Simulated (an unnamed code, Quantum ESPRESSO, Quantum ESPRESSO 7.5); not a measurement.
## 2H-WTe2, layer by layer

Wanted: polarisability and band edges of 2H-WTe2, layer by layer.

Main program and level: Quantum ESPRESSO 7.5; plane-wave DFT, PBE, GBRV ultrasoft pseudopotentials (geometry by the unnamed code with PAW datasets; geometry under PBE and PBE-D3(BJ)).

**1. Starting point**

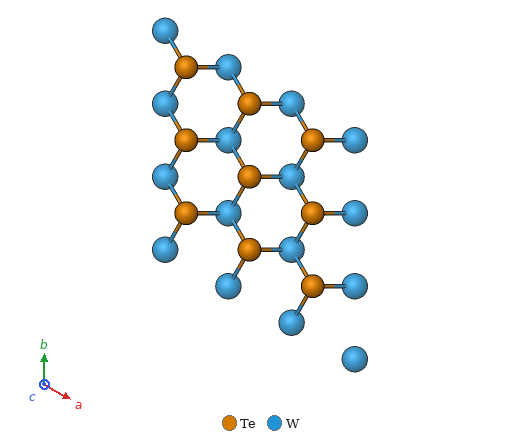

Start, viewed from above; tellurium orange, tungsten blue. 3×3×1 cells are drawn. Bonds to atoms that aren't drawn are left out. Some periodic images of atoms are drawn too.

The cell holds 3 atoms: 2 Te and 1 W. Cell: a = 3.550 Å, b = 3.550 Å, c = 20.984 Å, α = 90.0°, β = 90.0°, γ = 120.0°. It derives from WTe2. Vacuum lies along c.

**2. Geometry from the unnamed code, 1 layer**

A relaxation in the unnamed code fixes the structure of this slab for the runs on it.

File input.yaml:

```yaml
crystal:
  lattice:
    - [3.55, 0.0, 0.0]
    - [-1.775, 3.0743901834, 0.0]
    - [0.0, 0.0, 20.9836318438]
  atoms:
    - { symbol: Te, position: [0.3333333333, 0.6666666667, 0.4050776369] }
    - { symbol: W, position: [0.0, 0.0, 0.5] }
    - { symbol: Te, position: [0.3333333333, 0.6666666667, 0.5949223631] }
kpoints:
  mp_grid: { grid: [12, 12, 1] }
hamiltonian:
  xc: pbe
scf:
  occupations: { method: fermi_dirac, width: 0.05 }
  convergence: { dr2_threshold: 1.0e-08 }
efield:
  axis: 3
  dipole_correction: true
  ramp_position: 0.97
  ramp_width: 0.04
relax:
  f_tol: 0.01
  cell: { fix: [c, alpha, beta] }
output:
  write_potential: true
  write_density: true
  volumetric_format: npy
```

On the command line:

```bash
$ dft run input.yaml --threads 4 --pin off --max-ram 16384MiB --backend cpu --events-out ev --progress --plain --runs-dir out
```

Numbers of over 12 decimals in the logs are rounded to 6 here.

The log of the run:

```text
Warning: relax.cell: scf.convergence.dr2_threshold = 1e-8 eV is looser than the 3e-10 eV advised for a relaxation that steers and ends on the stress (1e-10 eV for each atom of the cell: 3). What an SCF threshold leaves in a stress goes as its square root, and in the free energy as the threshold itself, and one threshold admits the most on a small cell: [figures from the program's tests cut] Set scf.convergence.dr2_threshold to 3e-10 eV or tighter. The threshold is an SCF's pass mark: one that does not reach it within its budget of iterations ends unconverged, or closes short of it on a stop that the run arms, and scf.convergence.dr2_threshold's page says what that costs each kind of run
Engine: dft, aarch64-unknown-linux-gnu
Pseudopotentials: kind: paw
Pseudopotential: Te, paw, valence charge 16, recommended cutoff 420 eV (normal), Te.paw
Pseudopotential: W, paw, valence charge 14, recommended cutoff 420 eV (normal), W.paw
Functional definition: PBE
  parameter kappa = 0.804
  parameter beta = 0.066725
  exchange = pbe_x(kappa = kappa, mu = beta*pi^2/3)
  correlation = pbe_c(beta = beta)
Crystal: 3 atoms, lattice volume = 229.017 Å³
Basis set: ecut = 420 eV, 4433 PW (Γ), exchange–correlation on 48×48×288 points (8 copies of the dense FFT grid, shifted against one another)
Bands: 28, of which v1, the nominal top of the filled ones, is band 23 counted from 1 (22 counted from 0)
Symmetry: 6 space group operations
k-points: 19 of 144 (time reversal used)
Non-local potential: Te, projectors of the file, l = 0: 2, l = 1: 2, l = 2: 2, l = 3: 2
Non-local potential: W, projectors of the file, l = 0: 3, l = 1: 2, l = 2: 2, l = 3: 1
PAW form: soft (Blöchl's): semilocal exchange-correlation on the pseudo side does not see the compensation charge
PAW one-centre angular grid: Te, 590 points (default); XC on 64 Gauss nodes
PAW one-centre angular grid: W, 590 points (default); XC on 64 Gauss nodes
Initial density: superposition of atomic densities (neutral atoms: chi_scale 0, normalization atom), corrected by the library's trained network
Initial wavefunctions: pseudopotential atomic-orbital guess
Functional: x = pbe(κ = 0.804, μ = 0.219515), c = pbe(β = 0.066725)
SCF iter   1: F=—  HF=-24344.557144 eV  |F-HF|=—  |Δ(HF+E_count)|=         —  Δρ=2.72e-3  dr2=1.54e-2  ethr=1.77e-3  p=0.000 e·Å  D=8.09e-5 V/Å  ΔV_dip=-0.00 eV  dr2_dipole=2.49e-7  V_vac-E_F(+/−)=4.30/4.31 eV  ⟨swp⟩=9.4  Hψ=2683  notcnv=0
efield: sawtooth ramp at fractional position 0.9700 (set: `efield.ramp_position`, or a place that a band, a saddle search or an elastic batch's reference lends), width 0.0400; the density the first Hamiltonian is built on has a dipole p = 0.000 e·Å; the dipole correction subtracts the counter field D = 8.09e-5 V/Å, which shifts the + side's vacuum level by -0.00 eV against the − side's; the planar-averaged density in the ramp window peaks in size at 2.3e-5 e/Å³
preconditioner: auto → Resta (q_TF=auto, 2.088 Å⁻¹)  ε∞=3.2  [insulator: Δε(μ)=0.926 eV  Ē_g=6.972 eV  σ=0.050 eV  W_gap=1.00  n_scr=30 (ndim 8)  ℏωp=10.4 eV  f_vac=0.627  D(μ)=0.00/eV (n_scr^D=0)  ε∞_Penn≈3.2  vacuum switching on, ρ_ref=3.5e-3 e/Å³]
SCF iter   2: F=—  HF=-24344.560166 eV  |F-HF|=—  |Δ(HF+E_count)|=   3.02e-3  Δρ=1.48e-3  dr2=7.15e-3  ethr=3.34e-5  p=-0.000 e·Å  D=-4.35e-5 V/Å  ΔV_dip=0.00 eV  dr2_dipole=7.34e-7  V_vac-E_F(+/−)=4.22/4.22 eV  ⟨swp⟩=2.0  Hψ=929  notcnv=0  defer=2
SCF iter   3: F=—  HF=-24344.562180 eV  |F-HF|=—  |Δ(HF+E_count)|=   2.01e-3  Δρ=1.06e-3  dr2=7.90e-3  ethr=1.55e-5  p=0.000 e·Å  D=1.61e-4 V/Å  ΔV_dip=-0.00 eV  dr2_dipole=3.87e-6  V_vac-E_F(+/−)=4.08/4.08 eV  ⟨swp⟩=2.2  Hψ=736  notcnv=0  defer=2
SCF iter   4: F=—  HF=-24344.561783 eV  |F-HF|=—  |Δ(HF+E_count)|=   3.98e-4  Δρ=1.58e-4  dr2=1.07e-4  ethr=1.55e-5  p=-0.000 e·Å  D=-6.59e-5 V/Å  ΔV_dip=0.00 eV  dr2_dipole=6.58e-7  V_vac-E_F(+/−)=4.06/4.06 eV  ⟨swp⟩=2.1  Hψ=598  notcnv=0  defer=2
SCF iter   5: F=—  HF=-24344.561806 eV  |F-HF|=—  |Δ(HF+E_count)|=   2.31e-5  Δρ=5.94e-5  dr2=4.83e-5  ethr=2.33e-7  p=0.000 e·Å  D=2.70e-4 V/Å  ΔV_dip=-0.01 eV  dr2_dipole=1.22e-5  V_vac-E_F(+/−)=4.04/4.04 eV  ⟨swp⟩=2.1  Hψ=707  notcnv=0  defer=2
SCF iter   6: F=—  HF=-24344.561823 eV  |F-HF|=—  |Δ(HF+E_count)|=   1.78e-5  Δρ=6.46e-5  dr2=1.33e-4  ethr=1.05e-7  p=-0.001 e·Å  D=-5.27e-4 V/Å  ΔV_dip=0.01 eV  dr2_dipole=4.54e-5  V_vac-E_F(+/−)=4.04/4.03 eV  ⟨swp⟩=2.0  Hψ=618  notcnv=0  defer=2
SCF iter   7: F=—  HF=-24344.561814 eV  |F-HF|=—  |Δ(HF+E_count)|=   9.85e-6  Δρ=1.45e-5  dr2=1.04e-6  ethr=1.05e-7  p=0.000 e·Å  D=3.00e-5 V/Å  ΔV_dip=-0.00 eV  dr2_dipole=1.47e-7  V_vac-E_F(+/−)=4.03/4.03 eV  ⟨swp⟩=2.0  Hψ=599  notcnv=0  defer=2
SCF iter   8: F=—  HF=-24344.561873 eV  |F-HF|=—  |Δ(HF+E_count)|=   5.98e-5  Δρ=2.66e-6  dr2=1.99e-8  ethr=2.26e-9  p=0.000 e·Å  D=4.58e-6 V/Å  ΔV_dip=-0.00 eV  dr2_dipole=2.87e-11  V_vac-E_F(+/−)=4.03/4.03 eV  ⟨swp⟩=2.0  Hψ=693  notcnv=0  defer=2
SCF iter   9: F=-24344.561873 eV  HF=-24344.561873 eV  |F-HF|=3.17e-9  |Δ(HF+E_count)|=   2.56e-8  Δρ=5.60e-7  dr2=1.21e-9  ethr=2.17e-11  p=0.000 e·Å  D=2.69e-6 V/Å  ΔV_dip=-0.00 eV  dr2_dipole=1.51e-10  V_vac-E_F(+/−)=4.03/4.03 eV  ⟨swp⟩=9.8  Hψ=3352  notcnv=0
SCF 1 converged in 9 iterations: F = -24344.561873 eV  dr2 = 1.21e-9
  greatest PAW one-centre occupation: 1.000 electrons in one spin orbital (limit 2), on the W atom at site 1 (counted from 0), in its partial waves of l = 0
relax step   1: F+E_penalty+E_count = -24344.56187344 eV  Δ(F+E_penalty+E_count) = +0.000e0 eV  max|allowed force component| = 1.961e0 eV/Å  Δτ_max = 0.0000 Å  P = -3.020 GPa  Ω = 229.017 Å³  fix = [c, alpha, beta]  reactions: c -5.465 GPa  (9 SCF iters, accepted)
Crystal: 3 atoms, lattice volume = 226.801 Å³
Basis set: ecut = 420 eV, 4397 PW (Γ), exchange–correlation on 48×48×288 points (8 copies of the dense FFT grid, shifted against one another)
Initial density: handed on by an earlier stage of this run
Initial wavefunctions: those handed on with the density
iter 1 solved again at ethr=7.49e-4 eV; its pass at ethr=3.10e-3 eV (dr2=3.44e-1 eV) is discarded
SCF iter   1: F=—  HF=-24344.971736 eV  |F-HF|=—  |Δ(HF+E_count)|=         —  Δρ=8.78e-3  dr2=3.46e-1  ethr=7.49e-4  p=-0.000 e·Å  D=-1.86e-6 V/Å  ΔV_dip=0.00 eV  dr2_dipole=1.32e-10  V_vac-E_F(+/−)=4.26/4.26 eV  ⟨swp⟩=1.3  Hψ=3233  notcnv=0
[...]
SCF iter   7: F=—  HF=-24344.932575 eV  |F-HF|=—  |Δ(HF+E_count)|=   6.86e-9  Δρ=2.90e-6  dr2=2.04e-7  ethr=6.73e-10  p=-0.000 e·Å  D=-2.53e-5 V/Å  ΔV_dip=0.00 eV  dr2_dipole=6.26e-8  V_vac-E_F(+/−)=4.15/4.14 eV  ⟨swp⟩=2.0  Hψ=609  notcnv=0
SCF iter   8: F=—  HF=-24344.932575 eV  |F-HF|=—  |Δ(HF+E_count)|=   1.48e-8  Δρ=1.08e-6  dr2=2.45e-8  ethr=4.43e-10  p=-0.000 e·Å  D=-9.45e-6 V/Å  ΔV_dip=0.00 eV  dr2_dipole=7.35e-9  V_vac-E_F(+/−)=4.15/4.14 eV  ⟨swp⟩=1.3  Hψ=544  notcnv=0
SCF iter   9: F=-24344.932575 eV  HF=-24344.932575 eV  |F-HF|=5.31e-10  |Δ(HF+E_count)|=  6.37e-10  Δρ=2.46e-7  dr2=9.93e-10  ethr=2.17e-11  p=-0.000 e·Å  D=-2.62e-6 V/Å  ΔV_dip=0.00 eV  dr2_dipole=2.62e-10  V_vac-E_F(+/−)=4.14/4.14 eV  ⟨swp⟩=9.5  Hψ=3265  notcnv=0
SCF 3 converged in 9 iterations: F = -24344.932575 eV  dr2 = 9.93e-10
relax step   3: F+E_penalty+E_count = -24344.93257488 eV  Δ(F+E_penalty+E_count) = -1.441e-2 eV  max|allowed force component| = 1.028e-1 eV/Å  Δτ_max = 0.0232 Å  P = -0.216 GPa  Ω = 230.954 Å³  energy of the carried Pulay correction = -1.288e-4 eV  fix = [c, alpha, beta]  reactions: c -0.260 GPa  (9 SCF iters, accepted)
[...]
relax step   4: F+E_penalty+E_count = -24344.93364700 eV  Δ(F+E_penalty+E_count) = -1.072e-3 eV  max|allowed force component| = 4.839e-3 eV/Å  Δτ_max = 0.0044 Å  P = -0.010 GPa  Ω = 230.096 Å³  energy of the carried Pulay correction = -7.185e-5 eV  fix = [c, alpha, beta]  reactions: c -0.013 GPa  (8 SCF iters, accepted)
Initial wavefunctions: pseudopotential atomic-orbital guess (no wavefunctions were taken with the density)
iter 1 solved again at ethr=2.68e-7 eV; its pass at ethr=3.10e-3 eV (dr2=1.23e-4 eV) is discarded
SCF iter   1: F=—  HF=-24344.933008 eV  |F-HF|=—  |Δ(HF+E_count)|=         —  Δρ=4.31e-5  dr2=9.65e-8  ethr=2.68e-7  p=-0.000 e·Å  D=-3.70e-6 V/Å  ΔV_dip=0.00 eV  dr2_dipole=5.60e-10  V_vac-E_F(+/−)=4.15/4.15 eV  ⟨swp⟩=4.2  Hψ=4508  notcnv=0
efield: sawtooth ramp at fractional position 0.9700 (set: `efield.ramp_position`, or a place that a band, a saddle search or an elastic batch's reference lends), width 0.0400; the density the first Hamiltonian is built on has a dipole p = -0.000 e·Å; the dipole correction subtracts the counter field D = -3.70e-6 V/Å, which shifts the + side's vacuum level by +0.00 eV against the − side's; the planar-averaged density in the ramp window peaks in size at 3.9e-6 e/Å³
eigensolver tolerance schedule: the retry pair's looser diagonalisation over-reported the residual by 1275.07 of it (diagonalisation noise at 0.12 of the residual, at the tolerance the schedule requests for it); recorded, not acted on — ethr = c·dr2/N_el stays at c = 1.0e-1
preconditioner: auto → Resta (q_TF=auto, 2.086 Å⁻¹)  ε∞=2.9  [insulator: Δε(μ)=1.062 eV  Ē_g=7.459 eV  σ=0.050 eV  W_gap=1.00  n_scr=30 (ndim 8)  ℏωp=10.4 eV  f_vac=0.643  D(μ)=0.00/eV (n_scr^D=0)  ε∞_Penn≈2.9  vacuum switching on, ρ_ref=4.0e-3 e/Å³]
SCF iter   2: F=—  HF=-24344.933482 eV  |F-HF|=—  |Δ(HF+E_count)|=   4.74e-4  Δρ=2.16e-5  dr2=2.84e-8  ethr=2.10e-10  p=0.000 e·Å  D=1.45e-6 V/Å  ΔV_dip=-0.00 eV  dr2_dipole=8.46e-10  V_vac-E_F(+/−)=4.15/4.15 eV  ⟨swp⟩=3.5  Hψ=1209  notcnv=0
SCF iter   3: F=—  HF=-24344.933711 eV  |F-HF|=—  |Δ(HF+E_count)|=   2.29e-4  Δρ=3.14e-6  dr2=5.86e-8  ethr=2.17e-11  p=-0.000 e·Å  D=-1.37e-5 V/Å  ΔV_dip=0.00 eV  dr2_dipole=1.63e-8  V_vac-E_F(+/−)=4.15/4.15 eV  ⟨swp⟩=15.5  Hψ=4210  notcnv=0  recentre
SCF iter   4: F=-24344.933723 eV  HF=-24344.933722 eV  |F-HF|=1.66e-6  |Δ(HF+E_count)|=   1.07e-5  Δρ=7.98e-7  dr2=2.09e-9  ethr=2.17e-11  p=0.000 e·Å  D=6.96e-7 V/Å  ΔV_dip=-0.00 eV  dr2_dipole=4.75e-10  V_vac-E_F(+/−)=4.15/4.15 eV  ⟨swp⟩=9.2  Hψ=3669  notcnv=0
SCF 5 converged in 4 iterations: F = -24344.933723 eV  dr2 = 2.09e-9
relax step   5: F+E_penalty+E_count = -24344.93372342 eV  Δ(F+E_penalty+E_count) = -7.642e-5 eV  max|allowed force component| = 4.859e-3 eV/Å  Δτ_max = 0.0000 Å  P = -0.009 GPa  Ω = 230.096 Å³  fix = [c, alpha, beta]  reactions: c -0.012 GPa  stress off target by 7.44e-3 GPa on what of the cell is left free  SCF on the basis re-selected at this cell (its energy is not comparable with the rows above)  (4 SCF iters)
basis re-selected at this cell: Δ(F+E_penalty+E_count) = -7.642e-5 eV, ΔP = +0.001 GPa vs the last step (what re-selecting the basis moved, of the pressure what is left beyond the Pulay correction that the steps carried, after the strain that the cell walked since its last selection, with what the two solves' SCF thresholds leave and, on support functions, any second-order correction that the steps lacked; it is no m [...]
WARN: The input density's exchange-correlation potential varies sharply where the density is thin. Do not read a vacuum level from v_tot or v_xc, or from such a field of the output density. On a cell that repeats whose density bears no net charge and no dipole along the vacuum's axis use v_es (v_loc + v_h of the components); under efield.dipole_correction with no amplitude use v_es + v_field, which holds any external [...]
SCF converged after 4 iterations
Free energy (F): -24344.933723 eV
Harris-Foulkes:  -24344.933722 eV  (|F-HF|=1.66e-6)
Internal energy: -24344.933723 eV  (E = F + TS)
E sigma→0 (E₀):  -24344.933723 eV
Entropy (-TS):   -0.000001 eV (-0.000 meV/atom)
Fermi energy:    1.568045 eV
Dipole field:    D = -0.000027 V/Å  (p = -0.000034 e·Å, saw-weighted, corrected)
Work function:   Φ+ = 4.1465 eV   Φ− = 4.1460 eV
Levels:          The Fermi level and band energies are counted from a zero that moves with the ramp; work functions are not
--- Per-component energies (eV) ---
  E_band       = -1142.705296
  E_kinetic    = 811.665171
  E_local      = -36080.512454  (includes V_loc(G=0)·N_el)
  E_nonlocal   = -618.348266
  E_hartree    = 18038.994288
  E_xc         = -515.113294
  E_vxc        = -446.618550  (∫ρ·V_xc dr)
  E_paw        = -17888.440197  (= ΣΔE_a)
  E_vpaw       = -886.884472  (= ΣTr[D̂ρ^β])
  E_aug_tail   = -0.000439  (compensation charges beyond the density's cutoff)
  E_efield     = 0.000000  (sawtooth field / dipole correction)
  E_vefield    = 0.000257  (∫n·V_field dr)
  E_ewald      = 11906.821467
  E_smearing   = -0.000001  (= −TS)
  E_closure    = -0.000000  (closes the sum)
  Σ components = -24344.933723   (vs F -24344.933723, Δ=0.00e0)
--- Forces (eV/Å), atoms counted from 1 ---
  atom   1  Te    -0.00000000    -0.00000000     0.00484421
  atom   2  W      0.00000000     0.00000000     0.00002137
  atom   3  Te     0.00000000    -0.00000000    -0.00485632
  max |Σ_I F_I| component: 9.26e-6 eV/Å
--- Stress (GPa, compression-positive) ---
       -0.007437       0.000000      -0.000000
        0.000000      -0.007437       0.000000
       -0.000000       0.000000      -0.012312
  P = ⅓ Tr σ = -0.0091 GPa (-0.091 kbar)
--- Band table (eV; the first three rows and the last of 19) ---
  k-point 0: bands = [... 19 lower, -0.7806, 0.1232, 0.1232, 0.5233, 4.0652, 4.0652, 4.3297, 4.3297, ... 1 higher]
  k-point 1: bands = [... 19 lower, -0.6994, -0.0211, 0.1339, 0.5126, 3.7196, 3.7606, 4.1333, 4.1827, ... 1 higher]
  k-point 2: bands = [... 19 lower, -0.4714, -0.3685, -0.0230, 0.4155, 2.9931, 3.3229, 3.6894, 4.4414, ... 1 higher]
  k-point 18: bands = [... 19 lower, -2.1599, -2.1433, -0.8552, 1.0349, 2.0969, 3.1091, 3.8479, 5.2543, ... 1 higher]
--- Relaxed structure (4 steps of the walk, 4 accepted, 1 SCFs on fresh bases) ---
  F+E_penalty+E_count = -24344.93372342 eV   max|allowed force component| = 4.859e-3 eV/Å   (the final SCF, on the basis selected at the relaxed cell)
  cell:  # Å, volume = 230.0957 Å³
    - [3.558350, 0, 0]
    - [-1.779175, 3.081621, 0]
    - [0, 0, 20.9836318438]
  atoms:
    - { symbol: Te, position: [0.333333, 0.666667, 0.413547] }
    - { symbol: W, position: [0, -2.8783561326477374e-17, 0.500000] }
    - { symbol: Te, position: [0.333333, 0.666667, 0.586453] }
```

Wall time 15 s (4 threads of Arm Neoverse V1, shared host); peak memory 0.57 GiB.

The steps of the relaxation:

| step | energy less that of the first step (eV) | largest force component (eV/Å) | pressure (GPa) | volume (Å³) |
| --- | --- | --- | --- | --- |
| 1 | 0.0000 | 1.9608 | -3.02 | 229.02 |
| 2 | -0.3563 | 0.4247 | 0.89 | 226.80 |
| 3 | -0.3707 | 0.1028 | -0.22 | 230.95 |
| 4 | -0.3718 | 0.0048 | -0.01 | 230.10 |
| 5* | -0.3718 | 0.0049 | -0.01 | 230.10 |

Relaxation steps marked * repeat the geometry before them on a plane-wave basis chosen anew for their cell, so energy and pressure can jump there.

Forces are held to the 6 operations that the run works with; a distortion that breaks them can't arise in this run.

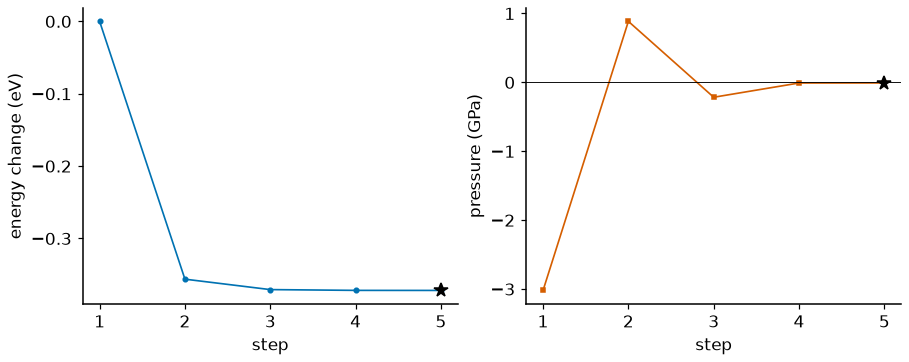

Energy and pressure along the relaxation. Stars mark steps on a basis chosen anew.

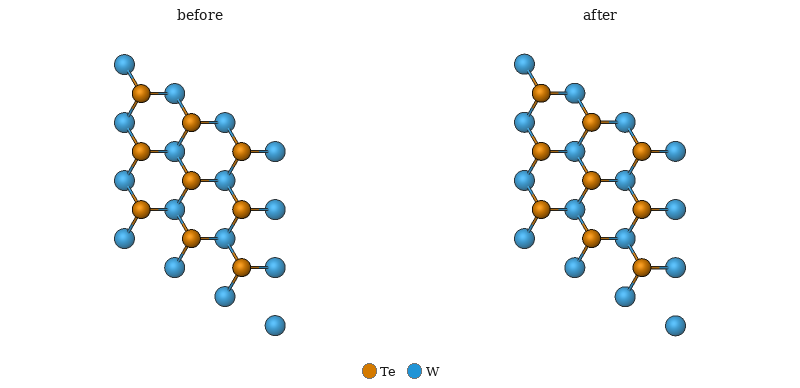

The structure before and after the relaxation, drawn at the same scale. Bonds to atoms that aren't drawn are left out.

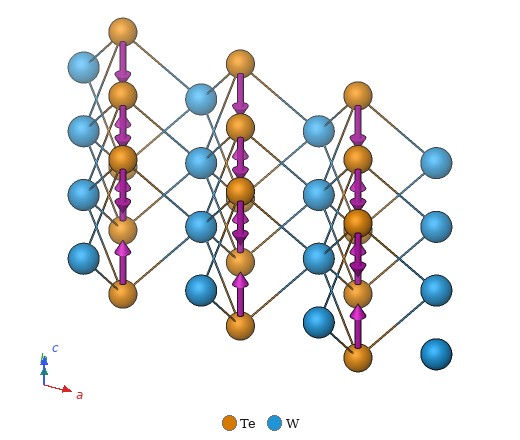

Displacements in the relaxation, exaggerated, measured against the changing cell; the longest in the cell stands for 0.18 Å. Bonds to atoms that aren't drawn are left out. 3×3×1 cells are drawn. Some periodic images of atoms are drawn too.

| cell as run | before | after | change |
| --- | --- | --- | --- |
| a (Å) | 3.550 | 3.558 | +0.2 % |
| b (Å) | 3.550 | 3.558 | +0.2 % |

The atoms that moved most (Å, along periodic axes as changes of fractional coordinates times the final cell, across vacuum about the mean position):

| atom | dx | dy | dz | length |
| --- | --- | --- | --- | --- |
| Te1 | 0.000 | 0.000 | 0.178 | 0.178 |
| Te3 | 0.000 | 0.000 | -0.178 | 0.178 |

The relaxed structure:

```xyz
3
Lattice="3.5583 0.0000 0.0000 -1.7792 3.0816 0.0000 0.0000 0.0000 20.9836" Properties=species:S:1:pos:R:3
Te    0.0000    2.0544    8.6777
W     0.0000    0.0000   10.4918
Te    0.0000    2.0544   12.3059
```

This step gave:

| Item | Value |
| --- | --- |
| free energy | -24344.9337 eV |
| Fermi energy | 1.568 eV |
| gap by band count | 1.062 eV |
| symmetry operations | 6 |
| dipole along the normal | -3.39e-5 e·Å |
| vacuum level at the upper face over a Fermi level inside the gap | 4.147 eV |
| vacuum level at the lower face over a Fermi level inside the gap | 4.146 eV |

(Part 1 of 9 ends here.)

[Logs are printed without paths, hosts, clocks, repeated set-up lines and the standing remarks that a program may print on its own settings, such as how far it seeks lower states.]

[Hosts, paths, dates, database ids (printed as entryN), source tags and the programs' standing remarks are cut or masked in the printed files.]

[Maps of the electrostatic potential energy from the unnamed code leave out the sawtooth potential of an applied field or a dipole correction, so their vacuum need not be flat; planar profiles and work functions include it.]
